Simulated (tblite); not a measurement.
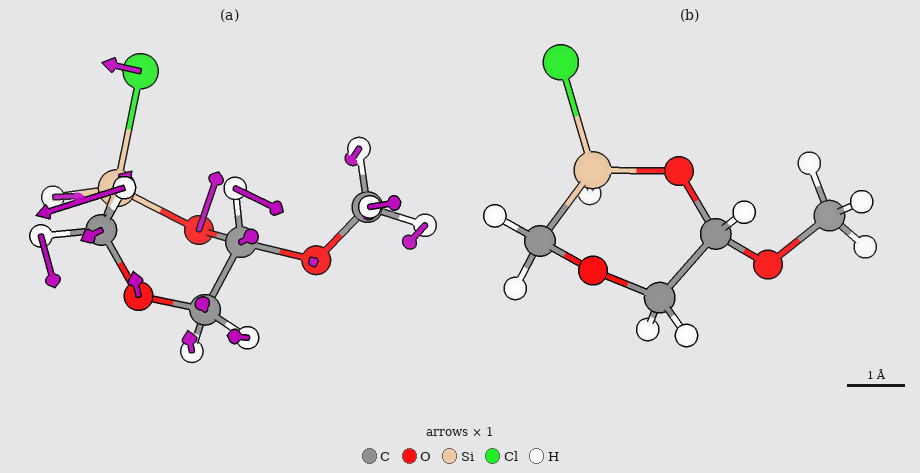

The structure of C₄H₉ClO₃Si before (left) and after (right) a relaxation, at one scale. The purple arrows give the displacements, at their true length.

A ball-and-stick model, seen at a tilt.

Theory: GFN2-xTB geometry optimisation, gas phase in tblite 0.8.0. 

Describe what moved and what it gained.

Answer. After 156 geometry steps the energy has fallen by 122.1 kJ/mol. The largest move after the best rigid fit is that of an O atom, 1.76 Å. By element the largest moves are O 1.76 Å, H 1.73 Å, C 0.81 Å, Cl 0.79 Å, Si 0.47 Å. Among the contacts that change: Cl–Si 2.103 → 1.992 Å, O–Si 1.730 → 1.622 Å, C–O 1.355 → 1.428 Å, C–Si 1.859 → 1.914 Å. Bond angles that change, for instance: C–O–Si 102.3° → 125.5°, Si–C–H 106.7° → 114.2°, O–C–Si 115.2° → 108.0°. Among other motions, torsion angles change about C–O by about 90°, C–O by about 80°, O–Si by about 65°.

Cost: the GFN2-xTB geometry optimisation behind this (18 atoms in its input) took 1.2 s (wall time) on one thread of Intel Xeon 6975P-C, with a peak memory of 0.18 GiB. The host was shared with other jobs.
